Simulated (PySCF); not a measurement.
**C4H6F2: one change and its effect**

System: C4H6F2.
Method of run 1: TDDFT PBE0/def2-SVP, vertical, gas phase, core orbitals frozen in the response (PySCF 2.14.0).

The geometry comes from this level: PBE0-D3(BJ)/def2-SVP. Text and figures count atoms from 1; the logs count them from 0 in places.

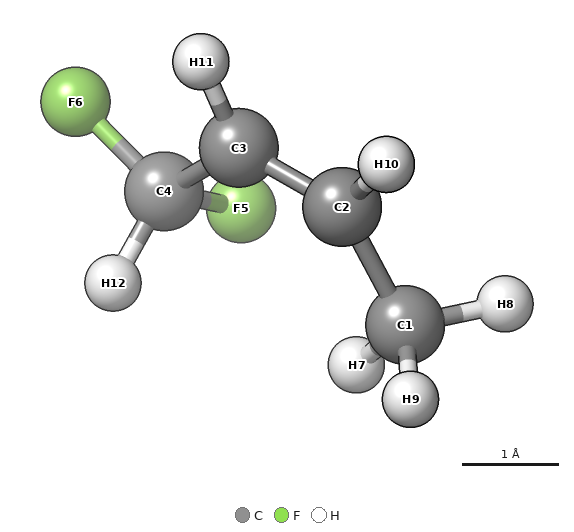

Figure 1. The structure as given in the input (ball-and-stick view, seen at a tilt; atoms are numbered from 1 in the order of the input). Bond lengths as drawn: C–C 1.34 to 1.50 Å, C–F 1.35 to 1.36 Å and C–H 1.09 to 1.11 Å.

**Input, run 1**
```
{"job": {"kind": "uv", "xc": "PBE0", "basis": "def2-SVP"}, "charge": 0, "multiplicity": 1}
C      1.600099    -0.244074     0.021917
C      0.592970     0.779613    -0.381553
C     -0.734931     0.696993    -0.258858
C     -1.474898    -0.459333     0.340543
F     -1.128088    -1.634503    -0.246592
F     -2.803777    -0.288393     0.162000
H      1.149953    -1.131487     0.484107
H      2.172163    -0.582657    -0.857740
H      2.333642     0.190725     0.720596
H      0.995393     1.695023    -0.831478
H     -1.372565     1.522783    -0.587334
H     -1.294284    -0.573538     1.426026
```

The first line tells a small driver script what to run in PySCF; the rest is the geometry in Å.

Launched with:
```bash
OMP_NUM_THREADS=1 python <driver script> task.json out
```

Hardware: 1 CPU thread, shared host.

**Output (run 1)**
```
coarse grid: 10240 points
cycle   1  E = -354.9145418847  dE =  6.162e-01  |g| = 6.954e-01  |ddm| = 3.457e+00
cycle   2  E = -354.8504509747  dE =  6.409e-02  |g| = 9.472e-01  |ddm| = 1.390e+00
cycle   3  E = -355.0015442388  dE = -1.511e-01  |g| = 7.761e-02  |ddm| = 8.426e-01
cycle   4  E = -355.0026203228  dE = -1.076e-03  |g| = 3.911e-02  |ddm| = 1.023e-01
cycle   5  E = -355.0029767898  dE = -3.565e-04  |g| = 1.188e-02  |ddm| = 4.147e-02
cycle   6  E = -355.0030120359  dE = -3.525e-05  |g| = 2.196e-03  |ddm| = 1.327e-02
cycle   7  E = -355.0030132537  dE = -1.218e-06  |g| = 2.017e-04  |ddm| = 2.288e-03
final grid: 100272 points
cycle   8  E = -355.0525517722  dE = -2.528e-05  |g| = 6.916e-03  |ddm| = 2.434e-02
cycle   9  E = -355.0525468963  dE =  4.876e-06  |g| = 8.788e-03  |ddm| = 1.451e-02
cycle  10  E = -355.0525629094  dE = -1.601e-05  |g| = 7.223e-04  |ddm| = 8.007e-03
cycle  11  E = -355.0525630103  dE = -1.009e-07  |g| = 1.373e-04  |ddm| = 8.466e-04
cycle  12  E = -355.0525630139  dE = -3.539e-09  |g| = 3.518e-05  |ddm| = 1.329e-04
cycle  13  E = -355.0525630141  dE = -2.160e-10  |g| = 1.854e-05  |ddm| = 4.405e-05
converged SCF energy = -355.0525630141

Static polarisability (au): isotropic 43.551, principal 31.244 40.743 58.667

Singlet excitations
state   eV       nm        f      main configurations
  1   7.2461    171.1   0.28375   H->L 0.69, H-1->L 0.27
  2   7.4845    165.7   0.13188   H-1->L 0.70, H->L 0.26
  3   8.1623    151.9   0.00908   H->L+1 0.90
  4   8.7339    142.0   0.00188   H-3->L 0.61, H-2->L 0.35
  5   8.8426    140.2   0.01764   H-2->L 0.60, H-3->L 0.30
  6   8.8637    139.9   0.02201   H->L+2 0.88
  7   9.6076    129.0   0.00121   H-4->L 0.93
  8   9.7366    127.3   0.01976   H->L+3 0.92
  9   9.8506    125.9   0.00131   H->L+4 0.88
 10   9.9441    124.7   0.01996   H-1->L+1 0.85

Triplet excitations (Tamm-Dancoff, eV): 4.1799 6.9605 7.9051 8.2431
```

For run 2 the input was changed thus:
```diff
-"basis": "def2-SVP"
+"basis": "6-31G*"
```

Predict how the results change.

The total energy of run 2 is 159.9 kcal/mol lower, which measures the change of settings and not a stability. The HOMO goes from −7.72 to −7.49 eV. The LUMO goes from −0.17 to 0.13 eV. The dipole moment goes from 2.41 to 2.25 D. The lowest excitation goes from 7.25 to 7.35 eV. The strongest computed line goes from 7.25 to 7.35 eV (the strongest in each run, whichever transition that is). The number of SCF iterations is the same. The basis functions go from 114 to 96.

**Output (run 2)**
```
coarse grid: 10240 points
cycle   1  E = -355.2361154568  dE =  6.604e-01  |g| = 7.140e-01  |ddm| = 3.066e+00
cycle   2  E = -355.1711166394  dE =  6.500e-02  |g| = 9.704e-01  |ddm| = 1.138e+00
cycle   3  E = -355.3279541380  dE = -1.568e-01  |g| = 8.291e-02  |ddm| = 6.820e-01
cycle   4  E = -355.3293421806  dE = -1.388e-03  |g| = 3.556e-02  |ddm| = 1.005e-01
cycle   5  E = -355.3296224634  dE = -2.803e-04  |g| = 1.296e-02  |ddm| = 3.655e-02
cycle   6  E = -355.3296651819  dE = -4.272e-05  |g| = 1.818e-03  |ddm| = 1.299e-02
cycle   7  E = -355.3296659811  dE = -7.992e-07  |g| = 3.238e-04  |ddm| = 1.920e-03
final grid: 100272 points
cycle   8  E = -355.3073609047  dE = -2.501e-05  |g| = 7.971e-03  |ddm| = 1.903e-02
cycle   9  E = -355.3073538877  dE =  7.017e-06  |g| = 1.039e-02  |ddm| = 1.524e-02
cycle  10  E = -355.3073750746  dE = -2.119e-05  |g| = 7.594e-04  |ddm| = 8.113e-03
cycle  11  E = -355.3073751931  dE = -1.185e-07  |g| = 1.508e-04  |ddm| = 7.466e-04
cycle  12  E = -355.3073751972  dE = -4.066e-09  |g| = 4.297e-05  |ddm| = 1.399e-04
cycle  13  E = -355.3073751975  dE = -3.190e-10  |g| = 2.513e-05  |ddm| = 5.847e-05
converged SCF energy = -355.3073751975

Static polarisability (au): isotropic 42.504, principal 29.382 40.260 57.869

Singlet excitations
state   eV       nm        f      main configurations
  1   7.3521    168.6   0.26133   H->L 0.65, H-1->L 0.33
  2   7.5663    163.9   0.15422   H-1->L 0.65, H->L 0.31
  3   8.6380    143.5   0.00406   H->L+1 0.92
  4   8.8501    140.1   0.00149   H-3->L 0.87, H-2->L 0.09
  5   8.9642    138.3   0.01145   H-2->L 0.84
  6   9.6263    128.8   0.00140   H-4->L 0.92
  7   9.6952    127.9   0.02466   H->L+2 0.96
  8  10.0911    122.9   0.01300   H-5->L 0.81
  9  10.1871    121.7   0.00775   H->L+3 0.79
 10  10.2415    121.1   0.00954   H-6->L 0.82

Triplet excitations (Tamm-Dancoff, eV): 4.1889 7.0436 8.2921 8.3687
```

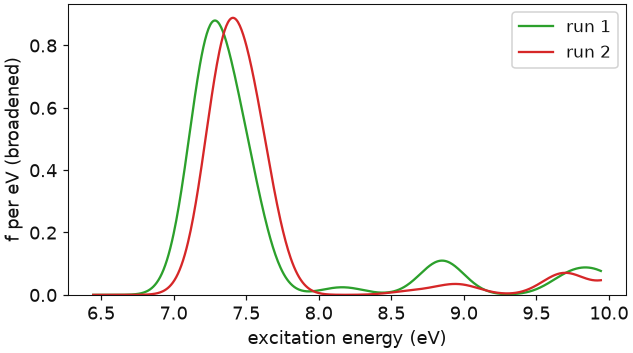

Figure 2. Absorption of the two runs from their computed states, each broadened by a Gaussian of 0.35 eV full width; the range ends where the shorter list of states ends.

**The two runs side by side**

| quantity | run 1 | run 2 |
| --- | --- | --- |
| outcome | converged | converged |
| total energy (hartree) | −355.052563 | −355.307375 |
| HOMO (eV) | −7.72 | −7.49 |
| LUMO (eV) | −0.17 | 0.13 |
| dipole moment (D) | 2.41 | 2.25 |
| lowest excitation (eV) | 7.25 | 7.35 |
| SCF iterations | 13 | 13 |
| strongest computed line (eV) | 7.25 | 7.35 |
| basis functions | 114 | 96 |
| wall time (shared host) | 21 s | 17 s |

Hardware used for the timed runs behind this: one thread of Arm Neoverse N1. The machines were shared with other jobs.
